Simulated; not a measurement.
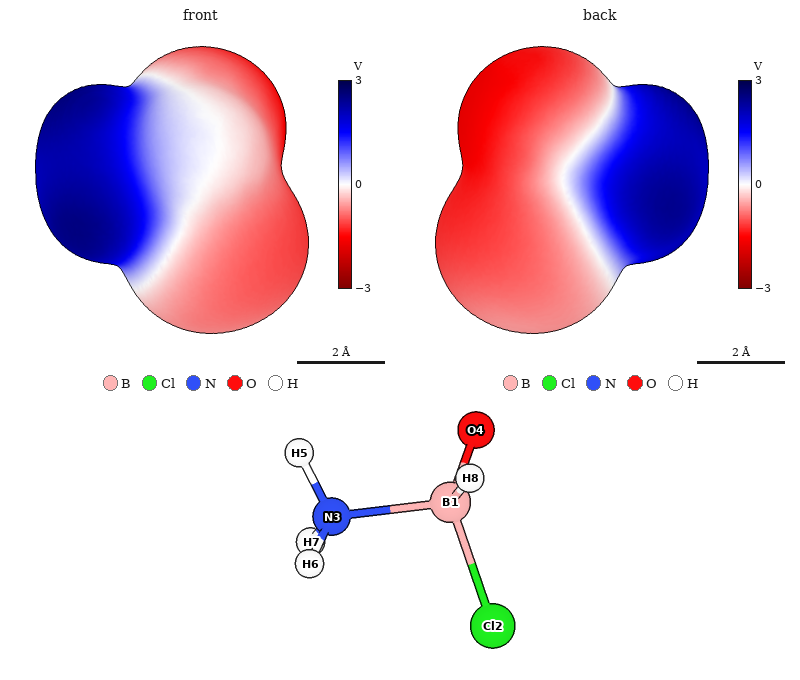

Figure. BClH₄NO (doublet). The molecular electrostatic potential painted on the density surface at 0.001 e/bohr³, seen from the front and from behind; the colour scale runs from red (negative) to blue (positive). The bare structure is drawn below in the same view.

Geometry: B3LYP/6-31G*.

Theory: isolated molecule in a Gaussian basis; Kohn-Sham density functional theory, functional PBE0.

```xyz
8

B    -0.6719    0.1922   -0.5823
Cl   -1.5682   -1.1798   -1.5138
N     0.8668    0.1316   -1.2770
O    -0.5854    0.1222    0.7761
H     1.4790    0.8118   -0.8216
H     0.8434    0.3184   -2.2810
H     1.2661   -0.8005   -1.1454
H    -1.1053    1.3003   -0.8615
```

**Describe the electrostatic potential map.**

The most negative region (about −1.6 V) lies over O4, the most positive (about +2.5 V) over H5 and H6. O4 is a likely acceptor of a hydrogen bond.

Cost: the run behind this (8 atoms in its input) took 46 s of wall time on one thread of AMD EPYC (Zen 3). The command was `dft run input.yaml --threads 1 --pin off --max-ram 2610MiB --events-out events.jsonl --progress --plain --runs-dir runs`. The host was shared, and the program was a development build.
